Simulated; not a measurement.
# Sb on Au(110), hollow start, 2x2 cell: work function, bands and core levels, part 3 of 3

What would XPS and UPS show for Sb on Au(110), hollow start, 2x2 cell? Spin–orbit coupling is left out of the bands throughout.

DFT, PBE, plane-wave PAW, scalar-relativistic; PAW set soft_1.

So far, work function, upper face (eV): step 2 (the clean face) 4.98; step 3 (relaxing the atoms) 4.72.

## Step 4: Layer-resolved bands, DOS and potential

This is the main run. States are solved along the surface zone's path and weighed by where they lie along the normal, since photoemission sees the top layers. The cell holds 4 small cells, so the bands are unfolded.

input.yaml

```yaml
crystal:
  lattice:
    - [8.32, 0.0, 0.0]
    - [0.0, 5.8831284195, 0.0]
    - [0.0, 0.0, 22.6331284195]
  atoms:
    - { symbol: Sb, position: [0.250045776, 0.25, 0.6464003679] }
    - { symbol: Au, position: [0.0053785152, -0.0042285541, 0.5916886468] }
    - { symbol: Au, position: [0.4946277188, -0.0042674416, 0.5916843042] }
    - { symbol: Au, position: [0.0053785152, 0.5042285541, 0.5916886468] }
    - { symbol: Au, position: [0.4946277188, 0.5042674416, 0.5916843042] }
    - { symbol: Au, position: [0.2500172008, 0.25, 0.5217388137] }
    - { symbol: Au, position: [0.7499927051, 0.25, 0.530804775] }
    - { symbol: Au, position: [0.2499850335, 0.75, 0.5269873511] }
    - { symbol: Au, position: [0.7500122997, 0.75, 0.5367395274] }
    - { symbol: Au, position: [0.0, 0.0, 0.461339856] }
    - { symbol: Au, position: [0.5, 0.0, 0.461339856] }
    - { symbol: Au, position: [0.0, 0.5, 0.461339856] }
    - { symbol: Au, position: [0.5, 0.5, 0.461339856] }
    - { symbol: Au, position: [0.25, 0.25, 0.396356259] }
    - { symbol: Au, position: [0.75, 0.25, 0.396356259] }
    - { symbol: Au, position: [0.25, 0.75, 0.396356259] }
    - { symbol: Au, position: [0.75, 0.75, 0.396356259] }
    - { symbol: Au, position: [0.0, 0.0, 0.331372661] }
    - { symbol: Au, position: [0.5, 0.0, 0.331372661] }
    - { symbol: Au, position: [0.0, 0.5, 0.331372661] }
    - { symbol: Au, position: [0.5, 0.5, 0.331372661] }
kpoints:
  mp_grid: { grid: [6, 6, 1] }
scf:
  occupations: { method: fermi_dirac, width: 0.05 }
  n_extra_bands: 27
hamiltonian:
  xc: pbe
  pseudopotentials: { kind: paw, paw: { folder: soft_1 } }
output:
  forces: true
  write_potential: true
  volumetric_format: []
  dos:
    projected:
      site_lists:
        adsorbate: [0]
        layer_1: [1, 2, 3, 4]
        layer_2: [5, 6, 7, 8]
        layer_3: [9, 10, 11, 12]
        other_layers: [13, 14, 15, 16, 17, 18, 19, 20]
    de: 0.05
    e_range: [-30, 12]
    method: { smearing: { sigma: 0.15, scheme: gaussian } }
  eigenstates:
    kpoints:
      - [0.0, 0.0, 0.0]
      - [-0.125, 0.0, 0.0]
      - [-0.25, 0.0, 0.0]
      - [-0.375, 0.0, 0.0]
      - [0.5, 0.0, 0.0]
      - [0.375, 0.0, 0.0]
      # [... 9 more points ...]
      - [0.0, -0.2, 0.0]
      - [0.0, -0.1, 0.0]
    e_range: [-8.0, 4.0]
    unfold:
      supercell_matrix: [[2, 0, 0], [0, 2, 0], [0, 0, 1]]
      layers:
        axis: 3
        edges: [0.154641, 0.441184, 0.441284, 0.56411, 0.56421, 0.82313]
efield:
  axis: 3
  dipole_correction: true
```

On the command line:

```console
dft run input.yaml --threads 8 --pin off --max-ram 40960MiB --backend cuda --events-out ev --progress --plain --runs-dir out
```

Numbers of over 12 decimals in the logs are rounded to 6 here.

The program printed:

```text
[...]
Crystal: 21 atoms, lattice volume = 1107.838 Å³
Basis set: ecut = 420 eV, 21583 PW (Γ), exchange–correlation on 120×80×320 points (8 copies of the dense FFT grid, shifted against one another)
Bands: 225, of which v1, the nominal top of the filled ones, is band 198 counted from 1 (197 counted from 0)
Symmetry: 2 space group operations
[...]
k-points: 16 of 36 (time reversal used)
[...]
SCF iter   1: F=—  HF=-269508.697367 eV  |F-HF|=—  |Δ(HF+E_count)|=         —  Δρ=3.61e-2  dr2=1.87e1  ethr=3.10e-3  p=-0.000 e·Å  D=-4.98e-7 V/Å  ΔV_dip=0.00 eV  dr2_dipole=8.75e-3  V_vac-E_F(+/−)=4.36/4.36 eV  ⟨swp⟩=6.6  Hψ=14323  notcnv=0  defer=41
[...]
SCF iter   6: F=—  HF=-269503.983670 eV  |F-HF|=—  |Δ(HF+E_count)|=   6.42e-3  Δρ=1.09e-4  dr2=2.46e-4  ethr=4.95e-7  p=0.074 e·Å  D=1.21e-2 V/Å  ΔV_dip=-0.27 eV  dr2_dipole=8.04e-7  V_vac-E_F(+/−)=4.72/4.99 eV  ⟨swp⟩=2.6  Hψ=5920  notcnv=0  defer=253
[...]
SCF iter   8: F=—  HF=-269503.978521 eV  |F-HF|=—  |Δ(HF+E_count)|=   7.49e-3  Δρ=1.37e-5  dr2=2.84e-6  ethr=3.35e-9  p=0.075 e·Å  D=1.22e-2 V/Å  ΔV_dip=-0.28 eV  dr2_dipole=1.53e-7  V_vac-E_F(+/−)=4.72/5.00 eV  ⟨swp⟩=2.9  Hψ=7109  notcnv=0  defer=253
[...]
SCF 1 converged in 10 iterations: F = -269503.978523 eV  dr2 = 2.24e-8
[...]
SCF converged after 10 iterations
[...]
```

Wall time 8.5 s (1 × NVIDIA GB200 with 8 threads of Arm Neoverse V2, shared host); peak memory 4.1 GiB.

Numbers from this step:

- free energy: -269503.9785 eV
- energy at zero smearing: -269503.9417 eV
- smearing term TS: 0.07364 eV
- Fermi energy: 3.275 eV
- share of occupied states in no projected shell: 0.0109 of the occupied states in the window
- DOS at the Fermi level: 8.503 states/eV/cell
- work function, upper face: 4.720 eV
- work function, lower face: 4.998 eV

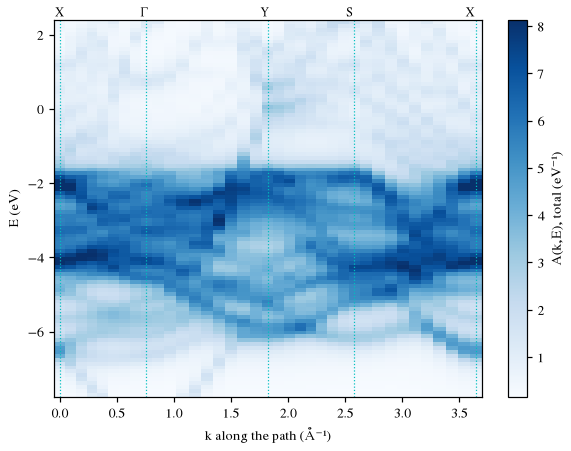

A(k,E), total over k along the path and E. Zero: Fermi level.

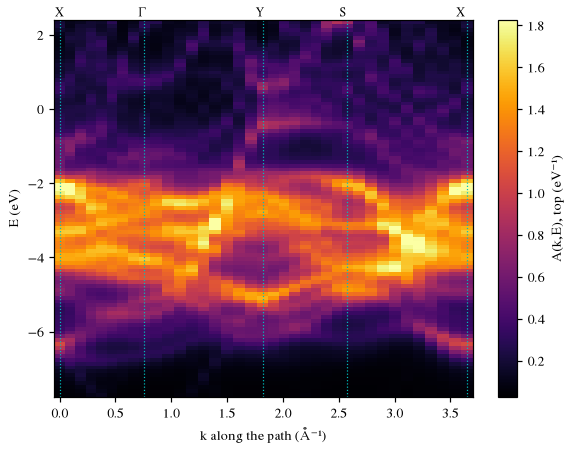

A(k,E), top over k along the path and E. Zero: Fermi level.

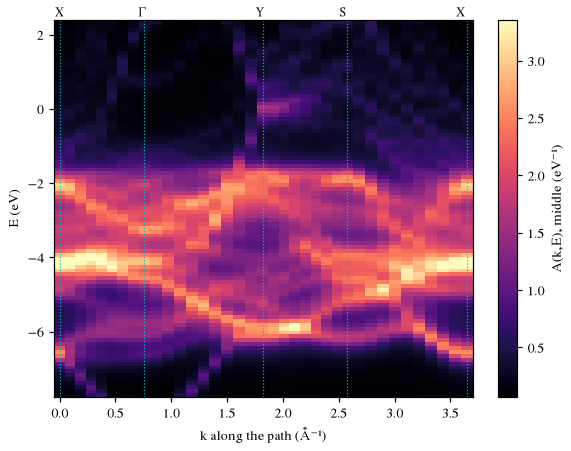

A(k,E), middle over k along the path and E. Zero: Fermi level.

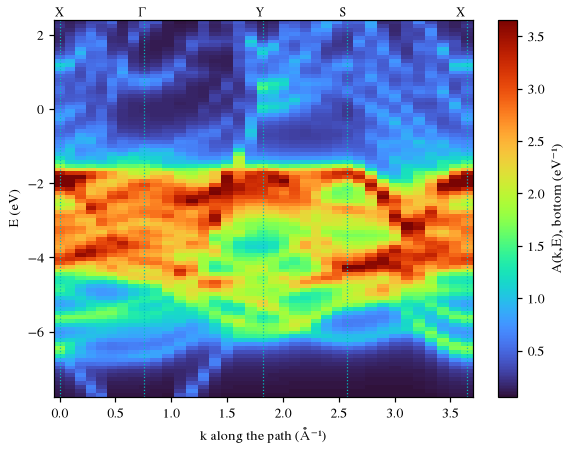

A(k,E), bottom over k along the path and E. Zero: Fermi level.

Peaks of A(k,E) at the labelled points: for each region the eleven nearest the zero at most, each over 6 % of that point's highest, less those above the energy where the solved bands run out; weight and spread sum the levels within three half widths or 0.3 eV, so near peaks share levels. Peaks of the spectral function, the first 40 of 147 rows:

```tsv
point	weight on	E (eV)	A (1/eV)	weight near the peak	rms spread of levels (eV)
X	total	-6.52	4.908	3.813	0.13
X	total	-5.64	2.587	1.335	0.191
X	total	-4.84	4.026	3.404	0.27
X	total	-4.08	8.297	8.18	0.276
X	total	-3.28	6.332	6.709	0.294
X	total	-2.9	5.715	6.921	0.364
X	total	-2.06	8.813	8.011	0.211
X	total	-0.26	1.526	1.396	0.339
X	total	0.52	1.2	0.817	0.263
X	total	1.18	1.512	1.119	0.264
X	total	2.26	0.563	0.314	0.182
X	top	-6.34	1.065	0.79	0.171
X	top	-4.88	0.7	0.543	0.27
X	top	-3.98	1.498	1.517	0.269
X	top	-3.3	1.597	1.814	0.338
X	top	-2.1	2.048	1.676	0.181
X	top	-1.4	0.579	0.729	0.439
X	top	-0.88	0.614	0.536	0.27
X	top	0.54	0.358	0.264	0.238
X	top	1.16	0.18	0.214	0.327
X	top	2.26	0.218	0.138	0.173
X	middle	-6.58	2.605	1.872	0.125
X	middle	-4.82	1.889	2.25	0.295
X	middle	-4.12	3.726	3.344	0.23
X	middle	-3.26	1.893	1.869	0.29
X	middle	-2.9	1.763	2.113	0.372
X	middle	-2.08	3.123	2.635	0.202
X	middle	-0.26	0.412	0.4	0.347
X	middle	0.52	0.302	0.208	0.266
X	bottom	-6.46	1.761	1.185	0.102
X	bottom	-5.64	1.686	0.915	0.088
X	bottom	-4.86	1.45	1.071	0.261
X	bottom	-4.06	3.151	3.167	0.275
X	bottom	-3.26	2.855	3.28	0.301
X	bottom	-2.9	2.782	3.093	0.337
X	bottom	-1.88	4.105	3.896	0.237
X	bottom	-0.24	0.83	0.474	0.113
X	bottom	0.52	0.542	0.345	0.258
X	bottom	1.18	1.11	0.722	0.192
Γ	total	-5.6	3.246	3.954	0.362
```

The DOS has structure finer than the step of the table below, so its rows give means over 2 eV, whole bins alone (the curve runs from -30.0 to 4.92 eV). Peaks (eV: height): total -29.0: 34.5, -3.9: 58.9, -2.1: 58.1; Au 5d -3.9: 55.4, -2.1: 55.9; Au 6s -6.2: 6.80, -0.7: 3.77, 0.0: 3.96, 0.8: 4.68; Au 6p* 4.0: 6.44; Sb 5p -2.8: 0.642, -0.6: 1.47, 1.3: 0.757, 2.3: 0.573.

* holds the states left over by the projection beside any projected weight of its own. Table of DOS by E, zero at the Fermi level; means over each step; values in states/eV/cell:

```tsv
E (eV)	total	Au 5d	Au 6s	Au 6p*	Sb 5p	Sb 5s	Sb 4d
-28	3.36	0.00122	7.2e-4	5.7e-5	1.1e-5	0	3.36
-26	0	0	0	0	0	0	0
-24	0	0	0	0	0	0	0
-22	0	0	0	0	0	0	0
-20	0	0	0	0	0	0	0
-18	0	0	0	0	0	0	0
-16	0	0	0	0	0	0	0
-14	0	0	0	0	0	0	0
-12	0	0	0	0	0	0	0
-10	1.00	0.0943	0.218	0.00663	0.0217	0.660	3.5e-5
-8	1.43	0.103	1.26	0.0178	0.00537	0.0446	0
-6	21.0	16.3	4.22	0.186	0.219	0.0707	9.6e-4
-4	47.6	44.7	1.85	0.534	0.421	0.0962	9.7e-4
-2	37.9	35.2	1.82	0.332	0.485	0.0591	3.8e-4
0	7.29	2.13	3.25	1.05	0.849	0.0145	1.6e-4
2	7.36	0.787	3.33	2.71	0.499	0.0266	2.3e-4
```

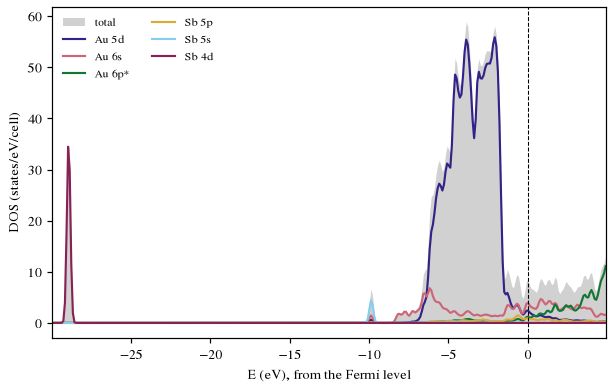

DOS against E.

Simulated valence spectra by photon energy, shown to 13 eV, since a deeper line would dwarf them at some energies; the 100 % can be that line's tail at the edge; this run's widths, added to any smearing of the DOS itself: Gaussian 0.45 eV, Lorentzian 0.2 eV. Intensity against binding energy, zero at the Fermi level; values in % of the maximum within 13 eV:

```tsv
binding energy (eV)	21.2 eV	40.8 eV	100 eV	1486.7 eV	5950 eV
0	5.30	3.91	4.12	4.44	4.92
2	77.3	67.7	69.8	83.8	87.4
4	98.9	98.3	98.6	99.0	98.9
6	36.0	29.1	31.5	38.3	40.1
8	1.28	1.19	1.54	1.67	2.27
10	1.48	2.10	6.36	3.27	4.07
12	-	0.194	0.254	0.228	0.233
```

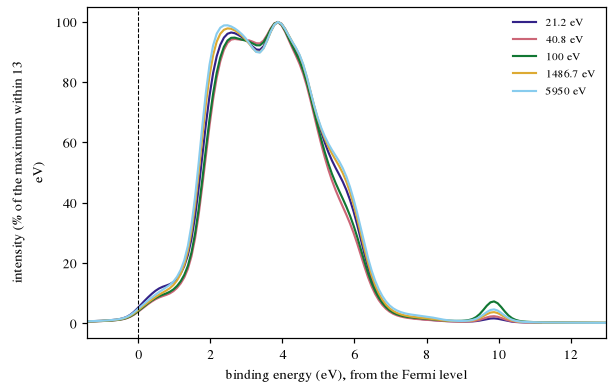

Intensity, plotted against binding energy.

Maxima picked by a test of local sharpness, so broad peaks and shoulders can be missing; peaks within 0.45 eV of a curve's cut are left out. Valence peaks, by row:

```tsv
photon energy (eV)	binding energy (eV)	height (% of the maximum within 13 eV)	main shell	its share (%)
21.2	3.9	100	Au 5d	98.22
21.2	2.6	96.49	Au 5d	97.98
40.8	3.85	100	Au 5d	99.61
40.8	2.65	94.35	Au 5d	99.52
100	28.95	324.9	Sb 4d	99.99
100	9.85	7.335	Sb 5s	75.34
100	3.85	100	Au 5d	99.13
100	2.65	94.83	Au 5d	99.03
1487	28.95	94.07	Sb 4d	99.96
1487	3.9	100	Au 5d	98.96
1487	2.5	97.87	Au 5d	99
5950	28.95	22.99	Sb 4d	99.85
5950	9.85	4.668	Sb 5s	67.89
5950	3.9	100	Au 5d	98.25
5950	2.45	98.92	Au 5d	98.47
```

The planar mean, electrostatic potential oscillates, so the rows of the table below give means over windows of 1.56 Å about each position, cut where the curve ends. Its maxima inside the range that stand out by 2 % of the span (Å: eV): 8.2: -6.16, 9.8: -6.51, 11.3: -5.73, 12.6: -7.19. Its minima: 7.6: -7.92, 9.1: -8.54, 10.5: -8.63, 12.0: -8.47, 13.3: -8.71.

From the Fermi level. Planar mean, electrostatic potential against z; means over each step:

```tsv
z (Å)	planar mean, electrostatic potential (eV)
0.78	4.97
2.34	5.00
3.90	4.99
5.46	4.74
7.02	-3.22
8.58	-7.38
10.14	-7.54
11.70	-7.20
13.26	-7.58
14.82	0.665
16.38	4.49
17.94	4.72
19.50	4.72
21.06	4.73
```

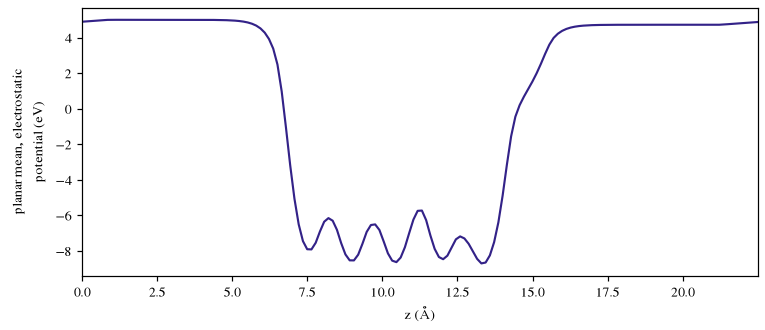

Planar mean, electrostatic potential against z.

Shapes are the site's partial DOS without matrix elements, which overweights lines from ligand s bands. The intensity, Au L-beta5 by emission energy less the core level's binding energy, zero at the Fermi level; read off at these points:

```tsv
emission energy less the core level's binding energy (eV)	intensity, Au L-beta5 (% of the unpolarised maximum)
-28.0	1.47
-26.0	1.74
-24.0	2.10
-22.0	2.57
-20.0	3.23
-18.0	4.19
-16.0	5.63
-14.0	7.95
-12.0	12.0
-10.0	20.0
-8.0	37.2
-6.0	70.1
-4.0	98.6
-3.5	100.0
-2.0	86.2
0.0	48.6
```

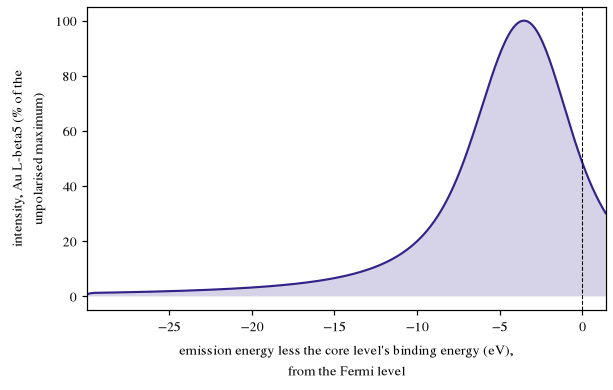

Intensity, Au L-beta5, plotted against emission energy less the core level's binding energy.

Sums over each group's atoms; left-over states aren't shared out by site. Site centres, by row:

```tsv
group	element	shell	occupied states	centre of occupied part (eV)	centre up to the window's top (eV)
adsorbate	Sb	5s	1.874	-8.339	-7.777
adsorbate	Sb	5p	3.323	-2.653	-0.7525
adsorbate	Sb	4d	9.999	-28.93	-28.93
layer 1	Au	6s	4.316	-4.281	-1.547
layer 1	Au	5d	38.99	-3.595	-3.485
layer 2	Au	6s	4.278	-4.952	-1.991
layer 2	Au	5d	38.99	-3.802	-3.69
layer 3	Au	6s	4.27	-5.05	-2.079
layer 3	Au	5d	39.04	-3.785	-3.681
other layers	Au	6s	8.838	-4.152	-1.634
other layers	Au	5d	78.23	-3.409	-3.318
```

Window up to 4.9 eV. Shell moments, by row:

```tsv
element	shell	occupied states an atom	centre of occupied part (eV)	rms width of occupied part (eV)	centre up to the window's top (eV)	rms width up to the window's top (eV)
Sb	5s	1.874	-8.339	2.591	-7.777	3.485
Sb	5p	3.323	-2.653	2.062	-0.7525	2.931
Sb	4d	9.999	-28.93	0.5496	-28.93	0.6276
Au	6s	1.085	-4.512	2.522	-1.774	3.924
Au	6p*	0.1417	-2.978	1.97	2.497	2.576
Au	5d	9.763	-3.6	1.338	-3.498	1.52
```

Table of broadened DOS, unweighted empty DOS by E, zero at the Fermi level; read off at these points:

```tsv
E (eV)	broadened DOS, unweighted empty DOS (states/eV/cell)
-0.93	1.0e-4
-0.62	0.0176
-0.33	0.543
-0.03	3.36
0.28	6.10
0.68	7.25
0.97	7.91
1.27	8.01
1.38	8.03
1.57	7.99
1.88	7.32
2.17	6.86
2.48	7.28
2.77	6.85
3.17	7.10
3.48	8.26
3.77	8.89
4.08	8.41
4.38	8.11
```

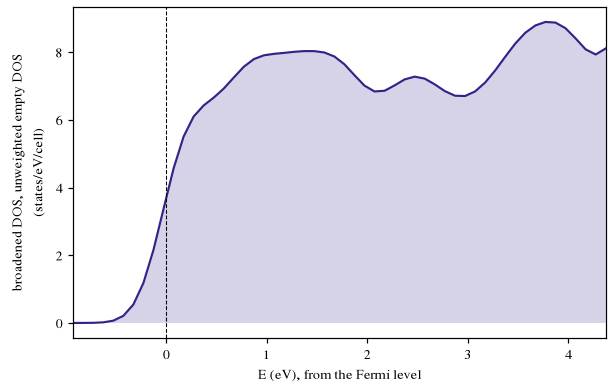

Broadened DOS, unweighted empty DOS against E.

Recipe: projected DOS times atomic cross section and asymmetry factor (unpolarised light, 90° from the beam), occupied states only, Fermi edge at 300 K, a Lorentzian width of 0.2 eV growing by 0 eV per eV of binding energy, and a resolution of 0.45 eV. Each atom is damped by exp[−depth/(λ cos θ)], θ = 75° from the normal, λ from the universal curve. Curves are cut 10 eV under the photon energy, above any shell that the free atom's threshold puts out of reach, or at the lower edge of the window: 11.2 eV at 21.2 eV, 27.9 eV at 40.8 eV, 30 eV at 100 eV, 30 eV at 1486.7 eV and 30 eV at 5950 eV. A star in tables and legends marks shells that hold the states left over by the projection (1.1 % of the filled ones), a stand-in for orbitals that the files don't project on. Matrix elements of the solid and inelastic losses aren't modelled, nor non-dipole terms, which matter above 3 keV.

How the area divides among the shells (%):

```tsv
shell	21.2 eV	40.8 eV	100 eV	1486.7 eV	5950 eV
Sb 5p	2.9	0.7	0.5	0.6	0.6
Sb 4d	0.0	0.0	38.5	14.6	3.9
Au 6s	0.3	0.0	0.3	1.1	3.1
Au 5d	96.6	99.1	59.7	83.0	91.5
```

Regions along c: top from 12.8 to 18.6 Å, middle from 10.0 to 12.8 Å, bottom from 3.5 to 10.0 Å.

The largest force component on a free atom is 0.030 eV/Å, so the atoms are at rest for these settings too. At the Fermi level the DOS is 8.50 states/eV a cell.

## Step 5: Summary of results

```yaml
work_function: 4.72 eV (other face 5.00 eV)
change_from_the_clean_face: -0.26 eV
au_5d_centre_of_the_filled_part_above_minus_10_ev_from_the_plotted_curve_layer_3: -3.79 eV
au_5d_centre_of_the_filled_part_above_minus_10_ev_from_the_plotted_curve_layer_1: -3.59 eV
```

What this shows: The Fermi level of Sb on Au(110), hollow start, 2x2 cell lies 4.72 eV (other face 5.00 eV) below the vacuum, a change of -0.26 eV from the clean face. The sign fits the charge transfer: Sb is less electronegative than the metal and gives charge to it, a dipole that lowers the barrier. Only the strongest levels a point were stored, too few to count surface states. After relaxation Sb1 stands 1.24 Å above the top layer, bonded to 5 Au atoms at 2.81 Å. The bare lower face differs from the lower face of the clean 1×1 slab by 0.00 eV, a measure of the error from mesh and slab. A full set of core levels wasn't obtained in this session. At 21.2 eV the valence spectrum has its highest listed peaks within 10.8 eV at 2.6 eV (Au 5d) and 3.9 eV (Au 5d). At 1486.7 eV the valence spectrum has its highest listed peaks within 13 eV at 2.5 eV (Au 5d) and 3.9 eV (Au 5d). The shell named is the one with most of the intensity, cross sections included, not always the one with most states there. Semilocal functionals put filled localised shells such as Sb 4d too near the top of the filled states. Spin–orbit coupling is left out, which matters for the heavy atoms here. The slab's own atoms span 5.9 Å, so bulk bands appear as a few quantum-well levels, and states of the two faces can mix.

[Logs are printed without paths, hosts, clocks, repeated set-up lines and the standing remarks that a program may print on its own settings, such as how far it seeks lower states.]

[Hosts, paths, dates, database ids (printed as entryN), source tags and the programs' standing remarks are cut or masked in the printed files.]

[Maps of the electrostatic potential energy from the program leave out the sawtooth potential of an applied field or a dipole correction, so their vacuum need not be flat; work functions include it.]
